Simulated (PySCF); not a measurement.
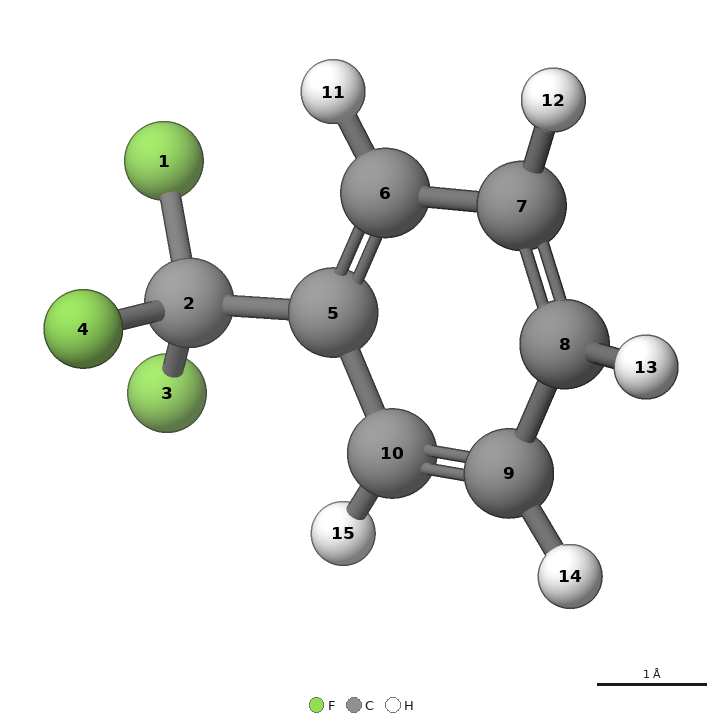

Orthographic view with a scale bar. Geometry: a frame of a GFN2-xTB molecular-dynamics simulation, not a minimum.

Give an XYZ file in the frame of the picture: x to the right, y up, z towards the viewer, origin at the mean of the atomic positions.

```xyz
15
C7H5F3
F   -2.02   1.49  -1.70
C   -1.79   0.18  -1.17
F   -2.00  -0.65  -2.19
F   -2.77  -0.06  -0.27
C   -0.47   0.09  -0.43
C    0.02   1.19   0.17
C    1.27   1.07   0.88
C    1.67  -0.20   1.15
C    1.15  -1.39   0.53
C    0.08  -1.21  -0.31
H   -0.47   2.13   0.15
H    1.56   2.05   1.37
H    2.42  -0.41   2.01
H    1.72  -2.34   0.76
H   -0.37  -1.94  -0.94
```

The PBE0/pcSseg-1 NMR shielding run behind this (15 atoms in its input) needed 84 s (wall time) on one thread (processor not recorded).
